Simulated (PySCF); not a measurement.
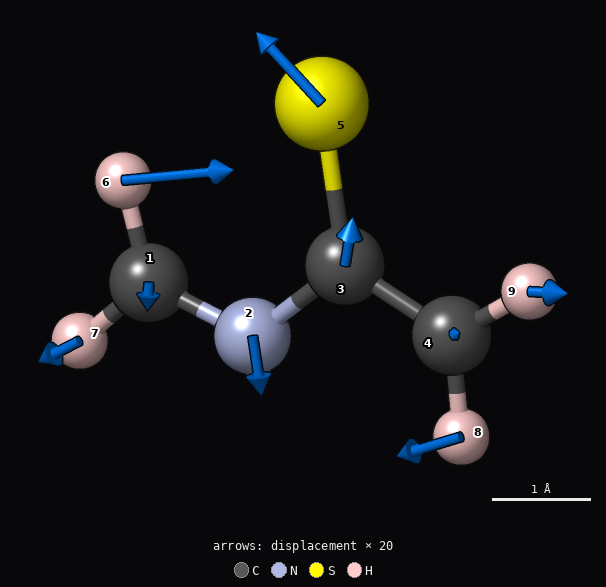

A relaxation of C$_{3}$H$_{4}$NS (charge −1). The starting structure is drawn; blue arrows show the displacements, magnified 20 times. The two geometries are superimposed by the best rigid fit.

Style: ball-and-stick. Shown at a tilt.

The start comes from GFN2-xTB.

Method: PBE0-D3(BJ)/def2-SVP geometry optimisation, gas phase in PySCF. 

### What happened in the run?

The energy falls by 1.74 kcal/mol in 4 geometry steps. Largest force component: 1.1 eV/Å at the start, 0.018 eV/Å at the end. The largest move after the best rigid fit is that of H6, 0.067 Å. Largest moves by element: H 0.067 Å, S 0.052 Å, N 0.033 Å, C 0.028 Å. Some distances before and after: N2–C3 1.402 → 1.442 Å, C1–H7 1.086 → 1.104 Å, C4–H8 1.079 → 1.094 Å, C1–H6 1.095 → 1.110 Å. Among the angles between lasting bonds that change: N2–C1–H6 123.9° → 120.8°, N2–C3–C4 114.4° → 111.6°, C1–N2–C3 120.8° → 118.4°. The run took roughly 22 core-seconds on a shared host.

Limits of the set-up: the basis has no diffuse functions, which an anion needs.
